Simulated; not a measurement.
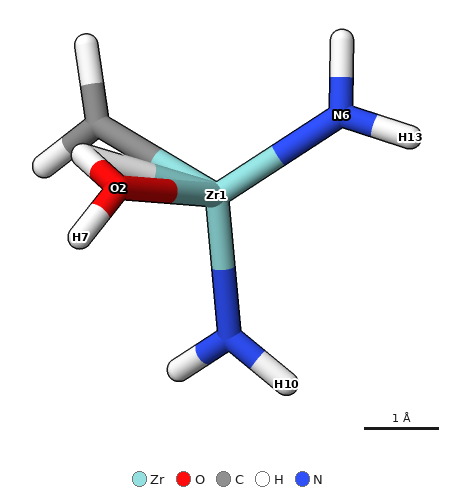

The starting structure (stick view, seen at a tilt; atoms are numbered from 1 in the order of the input). Sticks mark near contacts. Bond lengths as drawn: C–H 1.09 to 1.10 Å, C–Zr 2.04 Å, H–N 1.01 Å, H–O 0.96 to 1.12 Å, H–Zr 2.10 Å, N–Zr 2.04 Å and O–Zr 2.22 Å.

# CH$_{8}$N$_{2}$OZr: molecular dynamics (part 1 of 3)

- system: CH$_{8}$N$_{2}$OZr
- method: RKS BHLYP-D4/def2-SVP

It belongs to a series of runs on one base structure; here: dynamics from the highest image of the converged band. Figures and captions count atoms from 1; the log counts them from 0 in places.

Input:
```yaml
crystal:
  periodic: [false, false, false]
  atoms:
    - { symbol: Zr, position_ang: [-0.050929, 0.320026, 0.016703] }
    - { symbol: O, position_ang: [1.323439, -0.902594, -1.226018] }
    - { symbol: C, position_ang: [0.022564, -1.428444, 1.06928] }
    - { symbol: H, position_ang: [0.946237, -1.486831, -0.347109] }
    - { symbol: "N", position_ang: [-1.815307, 0.614431, -0.966439] }
    - { symbol: "N", position_ang: [0.903519, 1.931387, 0.827558] }
    - { symbol: H, position_ang: [1.169353, -1.35043, -2.055678] }
    - { symbol: H, position_ang: [0.656073, -1.683205, 1.924982] }
    - { symbol: H, position_ang: [-0.800912, -2.148486, 0.961382] }
    - { symbol: H, position_ang: [-2.163972, 1.445968, -1.423447] }
    - { symbol: H, position_ang: [-2.556152, -0.075867, -0.982242] }
    - { symbol: H, position_ang: [1.515064, 1.857099, 1.630636] }
    - { symbol: H, position_ang: [0.851023, 2.906745, 0.570393] }
basis:
  gaussian: { orbitals: def2-SVP }
hamiltonian:
  xc: { name: BHLYP }
  dispersion: d4
md:
  timestep: 0.5
  n_steps: 200
  ensemble: nve
  temperature: 300.0
  initial_velocities: maxwell_boltzmann
  seed: 9477
```

Machine: 4 threads of Arm Neoverse N1, 16 GiB of memory available, shared host.

Run as:
```bash
dft run input.yaml --threads 4 --pin off --max-ram 5120MiB --backend cpu --events-out ev --progress --plain --runs-dir out
```

Output:
```
Engine: dft, aarch64-unknown-linux-gnu
Functional definition: BHLYP
  parameter a = 0.5
  exchange = (1 - a)*b88_x + a*exact_x
  correlation = lyp_c
1418 factors; integrals over basis functions are off by at most 2.9e-4 eV
mean field evaluation 1: about -7448.3246 eV, gradient 8.8e1 eV
mean field evaluation 2: about -7431.9187 eV, gradient 1.2e2 eV
mean field evaluation 4: about -7464.5961 eV, gradient 4.4e0 eV
mean field evaluation 8: about -7464.7245 eV, gradient 4.7e-1 eV
mean field evaluation 16: about -7464.7251 eV, gradient 3.5e-4 eV
mean field -7464.72513349 eV, -274.3235888832 hartree, gradient 2.1e-5 eV, S^2 0.000000; 0 other end points of the search recorded, 0 dependent functions left out
the calculation of the forces begins
reference -7464.72537880 eV, -274.3235978984 hartree; 24, 24 occupied and 103, 103 virtual orbitals, 1418 factors
md step     0: t =     0.00 fs  T =   300.0 K  F+E_penalty+E_count = -7465.07297877 eV  E_kin = 0.426558 eV  conserved = -7464.64642077 eV  (32 SCF iters)
these checks for a lower state are left out or cut short: starts, cluster_reference, orbital_swaps, neighbouring_geometries, increment
1418 factors; integrals over basis functions are off by at most 2.9e-4 eV
mean field -7464.71975916 eV, -274.3233913805 hartree, gradient 1.2e-5 eV, S^2 0.000000; 0 other end points of the search recorded, 0 dependent functions left out
the calculation of the forces begins
reference -7464.72000446 eV, -274.3234003950 hartree; 24, 24 occupied and 103, 103 virtual orbitals, 1418 factors
md step     1: t =     0.50 fs  T =   296.2 K  F+E_penalty+E_count = -7465.06736395 eV  E_kin = 0.421100 eV  conserved = -7464.64626442 eV  (36 SCF iters, 5 dispersion substeps)
[... from here on the SCF iterations and repeated set-up lines of each step are left out, up to the last step ...]
md step     2: t =     1.00 fs  T =   286.5 K  F+E_penalty+E_count = -7465.05333183 eV  E_kin = 0.407405 eV  conserved = -7464.64592640 eV  (36 SCF iters, 5 dispersion substeps)
md step     3: t =     1.50 fs  T =   274.7 K  F+E_penalty+E_count = -7465.03609783 eV  E_kin = 0.390524 eV  conserved = -7464.64557432 eV  (36 SCF iters, 5 dispersion substeps)
md step     4: t =     2.00 fs  T =   264.3 K  F+E_penalty+E_count = -7465.02115673 eV  E_kin = 0.375797 eV  conserved = -7464.64536016 eV  (36 SCF iters, 5 dispersion substeps)
md step     5: t =     2.50 fs  T =   257.8 K  F+E_penalty+E_count = -7465.01188433 eV  E_kin = 0.366518 eV  conserved = -7464.64536625 eV  (36 SCF iters, 5 dispersion substeps)
md step     6: t =     3.00 fs  T =   255.1 K  F+E_penalty+E_count = -7465.00822867 eV  E_kin = 0.362648 eV  conserved = -7464.64558045 eV  (36 SCF iters, 5 dispersion substeps)
md step     7: t =     3.50 fs  T =   253.9 K  F+E_penalty+E_count = -7465.00689553 eV  E_kin = 0.360993 eV  conserved = -7464.64590282 eV  (37 SCF iters, 5 dispersion substeps)
md step     8: t =     4.00 fs  T =   250.9 K  F+E_penalty+E_count = -7465.00293424 eV  E_kin = 0.356756 eV  conserved = -7464.64617824 eV  (37 SCF iters, 5 dispersion substeps)
md step     9: t =     4.50 fs  T =   243.3 K  F+E_penalty+E_count = -7464.99218588 eV  E_kin = 0.345934 eV  conserved = -7464.64625224 eV  (37 SCF iters, 5 dispersion substeps)
md step    10: t =     5.00 fs  T =   230.4 K  F+E_penalty+E_count = -7464.97366429 eV  E_kin = 0.327615 eV  conserved = -7464.64604967 eV  (37 SCF iters, 5 dispersion substeps)
md step    11: t =     5.50 fs  T =   214.5 K  F+E_penalty+E_count = -7464.95063863 eV  E_kin = 0.304992 eV  conserved = -7464.64564645 eV  (37 SCF iters, 5 dispersion substeps)
md step    12: t =     6.00 fs  T =   199.8 K  F+E_penalty+E_count = -7464.92937731 eV  E_kin = 0.284112 eV  conserved = -7464.64526482 eV  (37 SCF iters, 5 dispersion substeps)
md step    13: t =     6.50 fs  T =   190.3 K  F+E_penalty+E_count = -7464.91573302 eV  E_kin = 0.270592 eV  conserved = -7464.64514087 eV  (30 SCF iters, 5 dispersion substeps)
md step    14: t =     7.00 fs  T =   187.3 K  F+E_penalty+E_count = -7464.91160082 eV  E_kin = 0.266257 eV  conserved = -7464.64534339 eV  (30 SCF iters, 5 dispersion substeps)
md step    15: t =     7.50 fs  T =   188.6 K  F+E_penalty+E_count = -7464.91387671 eV  E_kin = 0.268152 eV  conserved = -7464.64572509 eV  (30 SCF iters, 5 dispersion substeps)
md step    16: t =     8.00 fs  T =   190.3 K  F+E_penalty+E_count = -7464.91663583 eV  E_kin = 0.270583 eV  conserved = -7464.64605312 eV  (37 SCF iters, 5 dispersion substeps)
md step    17: t =     8.50 fs  T =   188.8 K  F+E_penalty+E_count = -7464.91466417 eV  E_kin = 0.268491 eV  conserved = -7464.64617272 eV  (37 SCF iters, 5 dispersion substeps)
md step    18: t =     9.00 fs  T =   182.8 K  F+E_penalty+E_count = -7464.90591237 eV  E_kin = 0.259846 eV  conserved = -7464.64606615 eV  (33 SCF iters, 5 dispersion substeps)
md step    19: t =     9.50 fs  T =   173.1 K  F+E_penalty+E_count = -7464.89188421 eV  E_kin = 0.246070 eV  conserved = -7464.64581427 eV  (37 SCF iters, 5 dispersion substeps)
md step    20: t =    10.00 fs  T =   162.4 K  F+E_penalty+E_count = -7464.87643085 eV  E_kin = 0.230893 eV  conserved = -7464.64553774 eV  (30 SCF iters, 5 dispersion substeps)
md step    21: t =    10.50 fs  T =   153.7 K  F+E_penalty+E_count = -7464.86384373 eV  E_kin = 0.218489 eV  conserved = -7464.64535471 eV  (30 SCF iters, 5 dispersion substeps)
md step    22: t =    11.00 fs  T =   148.8 K  F+E_penalty+E_count = -7464.85696607 eV  E_kin = 0.211618 eV  conserved = -7464.64534782 eV  (31 SCF iters, 5 dispersion substeps)
md step    23: t =    11.50 fs  T =   147.9 K  F+E_penalty+E_count = -7464.85589140 eV  E_kin = 0.210359 eV  conserved = -7464.64553205 eV  (31 SCF iters, 5 dispersion substeps)
md step    24: t =    12.00 fs  T =   149.0 K  F+E_penalty+E_count = -7464.85775996 eV  E_kin = 0.211925 eV  conserved = -7464.64583455 eV  (31 SCF iters, 5 dispersion substeps)
md step    25: t =    12.50 fs  T =   149.0 K  F+E_penalty+E_count = -7464.85794008 eV  E_kin = 0.211833 eV  conserved = -7464.64610757 eV  (37 SCF iters, 5 dispersion substeps)
md step    26: t =    13.00 fs  T =   145.0 K  F+E_penalty+E_count = -7464.85233351 eV  E_kin = 0.206142 eV  conserved = -7464.64619155 eV  (37 SCF iters, 5 dispersion substeps)
md step    27: t =    13.50 fs  T =   136.3 K  F+E_penalty+E_count = -7464.83979391 eV  E_kin = 0.193780 eV  conserved = -7464.64601352 eV  (37 SCF iters, 5 dispersion substeps)
md step    28: t =    14.00 fs  T =   124.8 K  F+E_penalty+E_count = -7464.82316485 eV  E_kin = 0.177504 eV  conserved = -7464.64566074 eV  (31 SCF iters, 5 dispersion substeps)
md step    29: t =    14.50 fs  T =   114.3 K  F+E_penalty+E_count = -7464.80789337 eV  E_kin = 0.162546 eV  conserved = -7464.64534745 eV  (30 SCF iters, 5 dispersion substeps)
md step    30: t =    15.00 fs  T =   108.0 K  F+E_penalty+E_count = -7464.79879582 eV  E_kin = 0.153535 eV  conserved = -7464.64526095 eV  (30 SCF iters, 5 dispersion substeps)
md step    31: t =    15.50 fs  T =   106.8 K  F+E_penalty+E_count = -7464.79725029 eV  E_kin = 0.151833 eV  conserved = -7464.64541759 eV  (31 SCF iters, 5 dispersion substeps)
md step    32: t =    16.00 fs  T =   109.2 K  F+E_penalty+E_count = -7464.80091020 eV  E_kin = 0.155238 eV  conserved = -7464.64567233 eV  (30 SCF iters, 5 dispersion substeps)
md step    33: t =    16.50 fs  T =   112.5 K  F+E_penalty+E_count = -7464.80582860 eV  E_kin = 0.159971 eV  conserved = -7464.64585759 eV  (30 SCF iters, 5 dispersion substeps)
md step    34: t =    17.00 fs  T =   114.7 K  F+E_penalty+E_count = -7464.80901548 eV  E_kin = 0.163121 eV  conserved = -7464.64589459 eV  (31 SCF iters, 5 dispersion substeps)
md step    35: t =    17.50 fs  T =   115.3 K  F+E_penalty+E_count = -7464.80973556 eV  E_kin = 0.163933 eV  conserved = -7464.64580209 eV  (31 SCF iters, 5 dispersion substeps)
md step    36: t =    18.00 fs  T =   115.1 K  F+E_penalty+E_count = -7464.80932042 eV  E_kin = 0.163676 eV  conserved = -7464.64564457 eV  (32 SCF iters, 5 dispersion substeps)
md step    37: t =    18.50 fs  T =   115.8 K  F+E_penalty+E_count = -7464.81019375 eV  E_kin = 0.164702 eV  conserved = -7464.64549128 eV  (32 SCF iters, 5 dispersion substeps)
md step    38: t =    19.00 fs  T =   119.1 K  F+E_penalty+E_count = -7464.81475029 eV  E_kin = 0.169347 eV  conserved = -7464.64540316 eV  (32 SCF iters, 5 dispersion substeps)
md step    39: t =    19.50 fs  T =   125.8 K  F+E_penalty+E_count = -7464.82435522 eV  E_kin = 0.178928 eV  conserved = -7464.64542721 eV  (35 SCF iters, 5 dispersion substeps)
md step    40: t =    20.00 fs  T =   135.8 K  F+E_penalty+E_count = -7464.83860237 eV  E_kin = 0.193023 eV  conserved = -7464.64557983 eV  (31 SCF iters, 5 dispersion substeps)
md step    41: t =    20.50 fs  T =   147.2 K  F+E_penalty+E_count = -7464.85511224 eV  E_kin = 0.209293 eV  conserved = -7464.64581881 eV  (31 SCF iters, 5 dispersion substeps)
md step    42: t =    21.00 fs  T =   157.7 K  F+E_penalty+E_count = -7464.87024870 eV  E_kin = 0.224212 eV  conserved = -7464.64603714 eV  (30 SCF iters, 5 dispersion substeps)
md step    43: t =    21.50 fs  T =   165.1 K  F+E_penalty+E_count = -7464.88078838 eV  E_kin = 0.234680 eV  conserved = -7464.64610857 eV  (37 SCF iters, 5 dispersion substeps)
md step    44: t =    22.00 fs  T =   168.7 K  F+E_penalty+E_count = -7464.88579559 eV  E_kin = 0.239814 eV  conserved = -7464.64598115 eV  (37 SCF iters, 5 dispersion substeps)
md step    45: t =    22.50 fs  T =   169.9 K  F+E_penalty+E_count = -7464.88731533 eV  E_kin = 0.241570 eV  conserved = -7464.64574550 eV  (37 SCF iters, 5 dispersion substeps)
md step    46: t =    23.00 fs  T =   171.2 K  F+E_penalty+E_count = -7464.88895574 eV  E_kin = 0.243371 eV  conserved = -7464.64558480 eV  (30 SCF iters, 5 dispersion substeps)
md step    47: t =    23.50 fs  T =   174.1 K  F+E_penalty+E_count = -7464.89316530 eV  E_kin = 0.247547 eV  conserved = -7464.64561877 eV  (30 SCF iters, 5 dispersion substeps)
md step    48: t =    24.00 fs  T =   178.4 K  F+E_penalty+E_count = -7464.89946233 eV  E_kin = 0.253663 eV  conserved = -7464.64579933 eV  (37 SCF iters, 5 dispersion substeps)
md step    49: t =    24.50 fs  T =   182.3 K  F+E_penalty+E_count = -7464.90511552 eV  E_kin = 0.259144 eV  conserved = -7464.64597131 eV  (37 SCF iters, 5 dispersion substeps)
md step    50: t =    25.00 fs  T =   183.9 K  F+E_penalty+E_count = -7464.90743045 eV  E_kin = 0.261414 eV  conserved = -7464.64601651 eV  (37 SCF iters, 5 dispersion substeps)
md step    51: t =    25.50 fs  T =   182.6 K  F+E_penalty+E_count = -7464.90556890 eV  E_kin = 0.259641 eV  conserved = -7464.64592756 eV  (37 SCF iters, 5 dispersion substeps)
md step    52: t =    26.00 fs  T =   179.3 K  F+E_penalty+E_count = -7464.90076057 eV  E_kin = 0.254986 eV  conserved = -7464.64577417 eV  (38 SCF iters, 5 dispersion substeps)
md step    53: t =    26.50 fs  T =   175.6 K  F+E_penalty+E_count = -7464.89530296 eV  E_kin = 0.249667 eV  conserved = -7464.64563579 eV  (30 SCF iters, 5 dispersion substeps)
md step    54: t =    27.00 fs  T =   172.8 K  F+E_penalty+E_count = -7464.89132967 eV  E_kin = 0.245767 eV  conserved = -7464.64556235 eV  (31 SCF iters, 5 dispersion substeps)
md step    55: t =    27.50 fs  T =   171.9 K  F+E_penalty+E_count = -7464.88999208 eV  E_kin = 0.244423 eV  conserved = -7464.64556888 eV  (30 SCF iters, 5 dispersion substeps)
md step    56: t =    28.00 fs  T =   172.7 K  F+E_penalty+E_count = -7464.89118623 eV  E_kin = 0.245541 eV  conserved = -7464.64564557 eV  (30 SCF iters, 5 dispersion substeps)
md step    57: t =    28.50 fs  T =   174.4 K  F+E_penalty+E_count = -7464.89371175 eV  E_kin = 0.247951 eV  conserved = -7464.64576068 eV  (30 SCF iters, 5 dispersion substeps)
md step    58: t =    29.00 fs  T =   175.8 K  F+E_penalty+E_count = -7464.89580227 eV  E_kin = 0.249943 eV  conserved = -7464.64585924 eV  (37 SCF iters, 5 dispersion substeps)
md step    59: t =    29.50 fs  T =   175.9 K  F+E_penalty+E_count = -7464.89602224 eV  E_kin = 0.250150 eV  conserved = -7464.64587185 eV  (37 SCF iters, 5 dispersion substeps)
md step    60: t =    30.00 fs  T =   174.8 K  F+E_penalty+E_count = -7464.89431689 eV  E_kin = 0.248556 eV  conserved = -7464.64576042 eV  (32 SCF iters, 5 dispersion substeps)
md step    61: t =    30.50 fs  T =   173.7 K  F+E_penalty+E_count = -7464.89250605 eV  E_kin = 0.246928 eV  conserved = -7464.64557847 eV  (29 SCF iters, 5 dispersion substeps)
md step    62: t =    31.00 fs  T =   174.4 K  F+E_penalty+E_count = -7464.89338760 eV  E_kin = 0.247919 eV  conserved = -7464.64546889 eV  (28 SCF iters, 5 dispersion substeps)
md step    63: t =    31.50 fs  T =   178.0 K  F+E_penalty+E_count = -7464.89859120 eV  E_kin = 0.253040 eV  conserved = -7464.64555124 eV  (29 SCF iters, 5 dispersion substeps)
md step    64: t =    32.00 fs  T =   183.6 K  F+E_penalty+E_count = -7464.90685354 eV  E_kin = 0.261059 eV  conserved = -7464.64579443 eV  (29 SCF iters, 5 dispersion substeps)
md step    65: t =    32.50 fs  T =   188.8 K  F+E_penalty+E_count = -7464.91449915 eV  E_kin = 0.268467 eV  conserved = -7464.64603167 eV  (36 SCF iters, 5 dispersion substeps)
md step    66: t =    33.00 fs  T =   191.2 K  F+E_penalty+E_count = -7464.91790625 eV  E_kin = 0.271800 eV  conserved = -7464.64610662 eV  (36 SCF iters, 5 dispersion substeps)
md step    67: t =    33.50 fs  T =   189.8 K  F+E_penalty+E_count = -7464.91586219 eV  E_kin = 0.269872 eV  conserved = -7464.64598989 eV  (36 SCF iters, 5 dispersion substeps)
md step    68: t =    34.00 fs  T =   185.9 K  F+E_penalty+E_count = -7464.91007531 eV  E_kin = 0.264304 eV  conserved = -7464.64577106 eV  (36 SCF iters, 5 dispersion substeps)
md step    69: t =    34.50 fs  T =   181.7 K  F+E_penalty+E_count = -7464.90387532 eV  E_kin = 0.258299 eV  conserved = -7464.64557605 eV  (28 SCF iters, 5 dispersion substeps)
md step    70: t =    35.00 fs  T =   179.2 K  F+E_penalty+E_count = -7464.90028738 eV  E_kin = 0.254792 eV  conserved = -7464.64549520 eV  (29 SCF iters, 5 dispersion substeps)
md step    71: t =    35.50 fs  T =   179.4 K  F+E_penalty+E_count = -7464.90059481 eV  E_kin = 0.255039 eV  conserved = -7464.64555532 eV  (30 SCF iters, 5 dispersion substeps)
md step    72: t =    36.00 fs  T =   181.6 K  F+E_penalty+E_count = -7464.90388170 eV  E_kin = 0.258158 eV  conserved = -7464.64572404 eV  (30 SCF iters, 5 dispersion substeps)
md step    73: t =    36.50 fs  T =   184.0 K  F+E_penalty+E_count = -7464.90753017 eV  E_kin = 0.261603 eV  conserved = -7464.64592716 eV  (30 SCF iters, 5 dispersion substeps)
md step    74: t =    37.00 fs  T =   184.5 K  F+E_penalty+E_count = -7464.90840558 eV  E_kin = 0.262336 eV  conserved = -7464.64606992 eV  (37 SCF iters, 5 dispersion substeps)
md step    75: t =    37.50 fs  T =   181.7 K  F+E_penalty+E_count = -7464.90437015 eV  E_kin = 0.258306 eV  conserved = -7464.64606462 eV  (38 SCF iters, 5 dispersion substeps)
md step    76: t =    38.00 fs  T =   175.7 K  F+E_penalty+E_count = -7464.89564393 eV  E_kin = 0.249771 eV  conserved = -7464.64587334 eV  (37 SCF iters, 5 dispersion substeps)
md step    77: t =    38.50 fs  T =   168.6 K  F+E_penalty+E_count = -7464.88532792 eV  E_kin = 0.239772 eV  conserved = -7464.64555610 eV  (30 SCF iters, 5 dispersion substeps)
md step    78: t =    39.00 fs  T =   163.9 K  F+E_penalty+E_count = -7464.87838532 eV  E_kin = 0.233106 eV  conserved = -7464.64527934 eV  (29 SCF iters, 5 dispersion substeps)
md step    79: t =    39.50 fs  T =   164.5 K  F+E_penalty+E_count = -7464.87905639 eV  E_kin = 0.233828 eV  conserved = -7464.64522855 eV  (29 SCF iters, 5 dispersion substeps)
md step    80: t =    40.00 fs  T =   170.6 K  F+E_penalty+E_count = -7464.88808065 eV  E_kin = 0.242621 eV  conserved = -7464.64545970 eV  (29 SCF iters, 5 dispersion substeps)
md step    81: t =    40.50 fs  T =   180.1 K  F+E_penalty+E_count = -7464.90189925 eV  E_kin = 0.256067 eV  conserved = -7464.64583264 eV  (32 SCF iters, 5 dispersion substeps)
md step    82: t =    41.00 fs  T =   188.9 K  F+E_penalty+E_count = -7464.91475725 eV  E_kin = 0.268641 eV  conserved = -7464.64611661 eV  (37 SCF iters, 5 dispersion substeps)
md step    83: t =    41.50 fs  T =   194.1 K  F+E_penalty+E_count = -7464.92217894 eV  E_kin = 0.276017 eV  conserved = -7464.64616233 eV  (37 SCF iters, 5 dispersion substeps)
md step    84: t =    42.00 fs  T =   195.0 K  F+E_penalty+E_count = -7464.92329379 eV  E_kin = 0.277313 eV  conserved = -7464.64598058 eV  (37 SCF iters, 5 dispersion substeps)
md step    85: t =    42.50 fs  T =   193.5 K  F+E_penalty+E_count = -7464.92077046 eV  E_kin = 0.275074 eV  conserved = -7464.64569673 eV  (30 SCF iters, 5 dispersion substeps)
md step    86: t =    43.00 fs  T =   192.3 K  F+E_penalty+E_count = -7464.91894508 eV  E_kin = 0.273485 eV  conserved = -7464.64545976 eV  (30 SCF iters, 5 dispersion substeps)
md step    87: t =    43.50 fs  T =   194.2 K  F+E_penalty+E_count = -7464.92150089 eV  E_kin = 0.276126 eV  conserved = -7464.64537515 eV  (30 SCF iters, 5 dispersion substeps)
md step    88: t =    44.00 fs  T =   199.9 K  F+E_penalty+E_count = -7464.92977244 eV  E_kin = 0.284295 eV  conserved = -7464.64547779 eV  (30 SCF iters, 5 dispersion substeps)
md step    89: t =    44.50 fs  T =   208.5 K  F+E_penalty+E_count = -7464.94215623 eV  E_kin = 0.296424 eV  conserved = -7464.64573218 eV  (30 SCF iters, 5 dispersion substeps)
md step    90: t =    45.00 fs  T =   217.1 K  F+E_penalty+E_count = -7464.95467966 eV  E_kin = 0.308638 eV  conserved = -7464.64604142 eV  (30 SCF iters, 5 dispersion substeps)
md step    91: t =    45.50 fs  T =   222.4 K  F+E_penalty+E_count = -7464.96256109 eV  E_kin = 0.316292 eV  conserved = -7464.64626867 eV  (37 SCF iters, 5 dispersion substeps)
md step    92: t =    46.00 fs  T =   222.3 K  F+E_penalty+E_count = -7464.96237068 eV  E_kin = 0.316088 eV  conserved = -7464.64628301 eV  (37 SCF iters, 5 dispersion substeps)
md step    93: t =    46.50 fs  T =   216.6 K  F+E_penalty+E_count = -7464.95403228 eV  E_kin = 0.307999 eV  conserved = -7464.64603293 eV  (37 SCF iters, 5 dispersion substeps)
md step    94: t =    47.00 fs  T =   208.1 K  F+E_penalty+E_count = -7464.94151944 eV  E_kin = 0.295903 eV  conserved = -7464.64561664 eV  (31 SCF iters, 5 dispersion substeps)
md step    95: t =    47.50 fs  T =   201.1 K  F+E_penalty+E_count = -7464.93125270 eV  E_kin = 0.285983 eV  conserved = -7464.64526969 eV  (30 SCF iters, 5 dispersion substeps)
md step    96: t =    48.00 fs  T =   199.2 K  F+E_penalty+E_count = -7464.92851255 eV  E_kin = 0.283295 eV  conserved = -7464.64521706 eV  (29 SCF iters, 5 dispersion substeps)
md step    97: t =    48.50 fs  T =   203.0 K  F+E_penalty+E_count = -7464.93409503 eV  E_kin = 0.288605 eV  conserved = -7464.64549024 eV  (30 SCF iters, 5 dispersion substeps)
md step    98: t =    49.00 fs  T =   209.6 K  F+E_penalty+E_count = -7464.94385588 eV  E_kin = 0.297961 eV  conserved = -7464.64589513 eV  (30 SCF iters, 5 dispersion substeps)
md step    99: t =    49.50 fs  T =   214.8 K  F+E_penalty+E_count = -7464.95158734 eV  E_kin = 0.305414 eV  conserved = -7464.64617312 eV  (37 SCF iters, 5 dispersion substeps)
md step   100: t =    50.00 fs  T =   215.7 K  F+E_penalty+E_count = -7464.95292105 eV  E_kin = 0.306737 eV  conserved = -7464.64618367 eV  (37 SCF iters, 5 dispersion substeps)
```

Timing: the BHLYP-D4/def2-SVP dynamics run behind this (13 atoms in its input) took 14 min (wall time) on 4 threads of Arm Neoverse N1. The machine was shared, and the program was a development build.
